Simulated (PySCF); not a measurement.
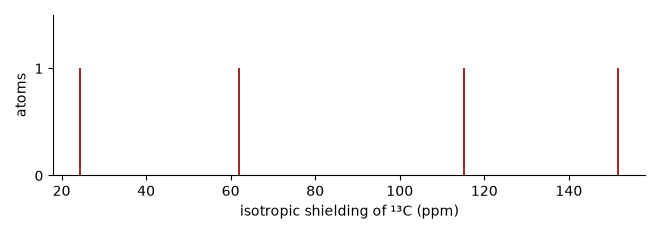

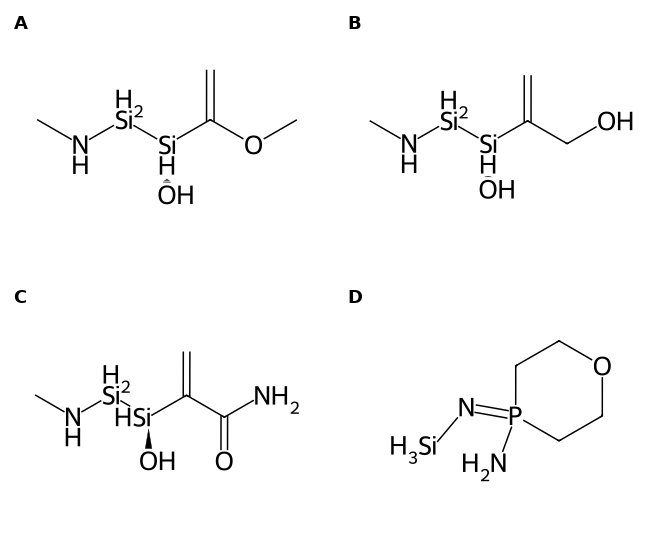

The sticks are computed shieldings of one of the molecules, for one fixed geometry (GFN2-xTB) with near-equal lines merged to their mean. Low shielding means a high chemical shift. Method: GIAO PBE0/pcSseg-1 NMR shielding, non-relativistic, gas phase (PySCF 2.14.0).

Match the spectrum to a structure.

B, `C=C(CO)[Si@@H](O)[SiH2]NC`. Its 4 C atoms give lines at 24.4, 62.1, 115.1, 151.7 ppm.

The geometry is semi-empirical. Around P, Si such bond lengths and angles can be off by a tenth of an ångström or more and by several degrees, and values that hang on the shape move with them.

Time and hardware: 4 timed runs behind this (PBE0/pcSseg-1 NMR shielding; inputs of 22 atoms) took 95 s to 2 min of wall time each, on one thread of Arm Neoverse N1. The hosts were shared with other jobs.
